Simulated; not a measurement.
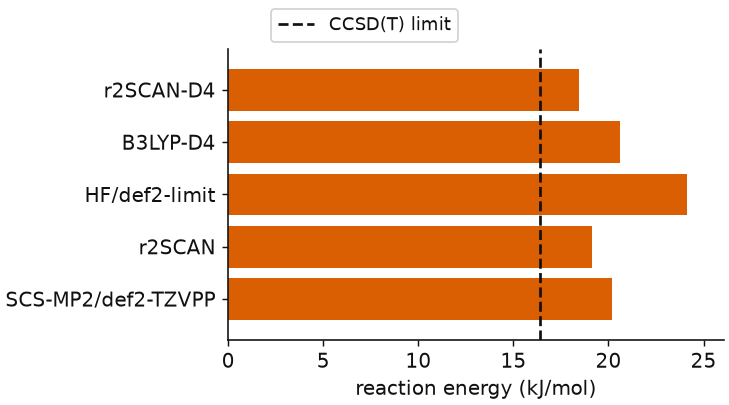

Electronic reaction energy of AlH₂SOF ([OH][Al]([F])[SH]) + HCl (Cl) → AlH₂SOCl ([OH][Al]([SH])[Cl]) + HF (F) (SMILES in brackets) at several levels (functionals in def2-TZVPP unless a basis is named), isolated molecules at PBE0-D4 triple-zeta geometries, minima by their frequencies, no zero-point or thermal terms. The line is frozen-core CCSD(T) at the basis limit (MP2 extrapolated from triple and quadruple zeta, plus CCSD(T) less MP2 in a smaller set). No dispersion term is added to r2SCAN. The distance of SCS-MP2/def2-TZVPP to the limit includes basis error.

Q: What range do the values span, the line included?

A: From 16.4 kJ/mol (CCSD(T) limit) to 24.1 kJ/mol (HF/def2-limit).

Q: What do zero-point energy and temperature add?

A: Zero-point change 4.9 kJ/mol; at 298.15 K and 1 bar the CCSD(T) limit plus thermal terms gives an enthalpy of reaction of 21.8 and a free energy of 22.5 kJ/mol (harmonic PBE0-D4 modes, ideal gas).
